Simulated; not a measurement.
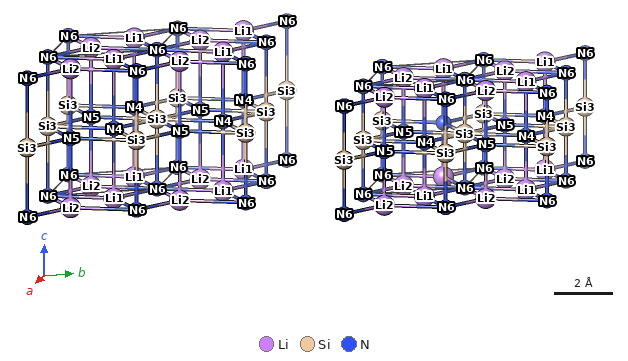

Two geometries of a crystal of Li2SiN3 (a generated structure, set up in P6/mmm) (coarse preliminary run), drawn at one scale. One is the start of a relaxation, the other its converged end. Style: ball-and-stick. Shown: the cell of the calculation, repeated 2 × 2 × 1 with one cell outlined, slightly off an axis.

These are results of DFT PBE, scalar-relativistic, plane waves, PAW, not measurements. Set-up: plane-wave cutoff 420 eV; k-point mesh 6 × 6 × 4; occupations gaussian; smearing width 0.1 eV; collinear spin; cell and atoms relaxed; force threshold 0.04 eV/Å; at most 70 steps.

### Which geometry has the lower energy?

The right one is the relaxed one. The energy falls by 492 meV per atom in 7 accepted moves (9 points after the start). All forces vanish by symmetry, so only the cell relaxes. Pressure: −23.87 GPa at the start and 0.00 GPa at the end. The SCF was repeated twice at an unchanged geometry on a basis and grid sized afresh for the cell, which shifted the energy by 2.2 meV per atom at most. No atom moves by more than 0.005 Å relative to the cell. The drawn cell changes as follows: a = b 4.024 → 3.736 Å (−7.2 %), c 4.899 → 3.809 Å (−22.3 %); the volume changes by −33.0 %. Among the contacts that change: Li1–N4 2.449 → 1.904 Å, Si3–N6 2.449 → 1.904 Å, Li1–N6 2.323 → 2.157 Å, Li1–Li2 2.323 → 2.157 Å. The space group stays P6/mmm (No. 191). The program noted that the starting moments weren't kept. The run may lie on a higher electronic state than the lowest, so the end point isn't shown to be the ground-state structure.

Cost: the PBE cell relaxation behind this (6 atoms in its input) took 3.1 min of wall time on one thread of Intel Xeon at 2.5 GHz (Skylake/Cascade Lake), with a peak memory of 0.46 GiB. Command: `dft run input.yaml --threads 1 --pin off --max-ram 2560MiB --backend cpu --events-out ev --progress --plain --runs-dir out`. The host was shared, so the time is rough. The program was a development build.
